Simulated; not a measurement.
C3H6Al (SMILES C[CH][CH][AlH]) (doublet)

The calculation's input:

```
crystal:
  periodic: [false, false, false]
  atoms:
    - symbol: C
      position_ang: [-0.685296, 0.369579, 1.401774]
    - symbol: C
      position_ang: [0.213565, -0.035059, 0.482817]
    - symbol: C
      position_ang: [1.547224, 0.574700, 0.207880]
    - symbol: Al
      position_ang: [-0.506438, 1.873220, 2.643535]
    - symbol: H
      position_ang: [-1.615636, -0.217842, 1.447534]
    - symbol: H
      position_ang: [-0.026470, -0.903698, -0.150601]
    - symbol: H
      position_ang: [2.353122, -0.165087, 0.349696]
    - symbol: H
      position_ang: [1.616422, 0.909118, -0.841059]
    - symbol: H
      position_ang: [1.750937, 1.438176, 0.860755]
    - symbol: H
      position_ang: [-1.740048, 2.141348, 3.642473]
basis:
  gaussian: {orbitals: def2-TZVPD}
total_charge: 0
magnetization: {spin_polarized: true, initial_magnetization: 1}
hamiltonian: {xc: {name: PBE0}}
output: {forces: true, orbitals: {seedname: orbitals}}
```

Launched as:

```sh
dft run input.yaml --threads 2 --pin off --max-ram 4350MiB --events-out events.jsonl --progress --plain --runs-dir runs
```

Geometry: PBE0-D3(BJ)/def2-SVP.

Method: isolated molecule in a Gaussian basis; Kohn-Sham density functional theory, functional PBE0.

Q: Predict the electron density, electron localisation function and spin density between the atoms.

A: C–C (1.35 Å): the density is about 2.3 e/Å³ at the midpoint; the ELF peaks at about 0.95 between the atoms; localised, covalent bonding.
C–Al (1.96 Å): ρ is about 0.71 e/Å³ halfway; the ELF peaks at about 0.95 between the atoms; a polar covalent bond.
C–H (1.10 Å): ρ is about 1.9 e/Å³ halfway; the ELF climbs to about 1 towards the hydrogen, as it does in any bond to H: an ordinary covalent bond to hydrogen.
C–C (1.49 Å): ρ is about 1.8 e/Å³ halfway; the ELF peaks at about 0.95 between the atoms; a shared electron pair.
The unpaired spin (1 electron) lies mostly on Al4 (about 0.8), H10 (about 0.1) and C1 (about 0.1), in electrons by Hirshfeld's partition.

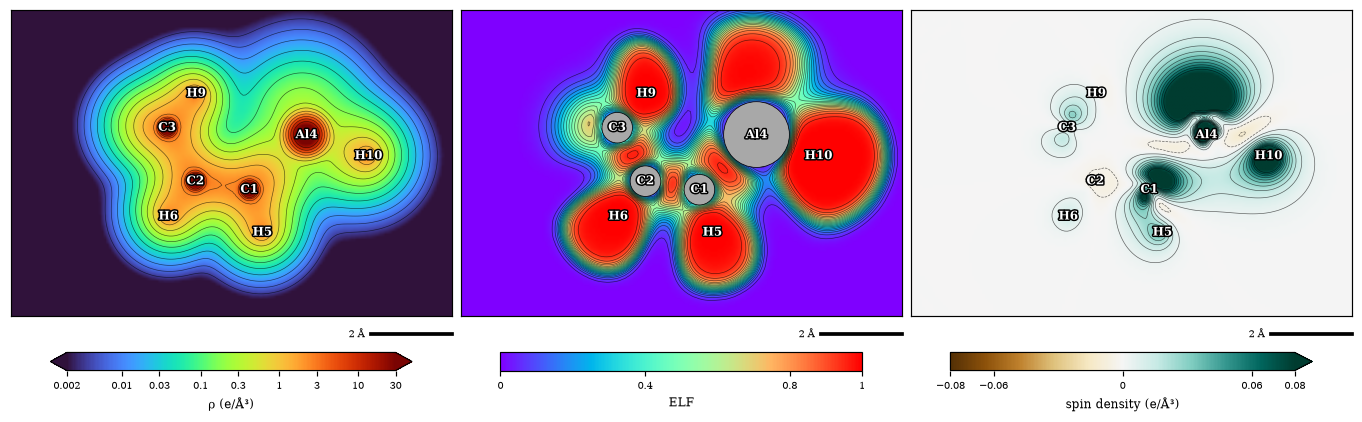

Computed electron density, electron localisation function and spin density on the plane of atoms C2, C3 and H9, in this order. Grey discs cover the atomic cores in the ELF map. 

The run behind this (10 atoms in its input) took 10 s (wall time) on 2 threads of Arm Neoverse V1. The host was shared, so the time is rough. The program was a development build.
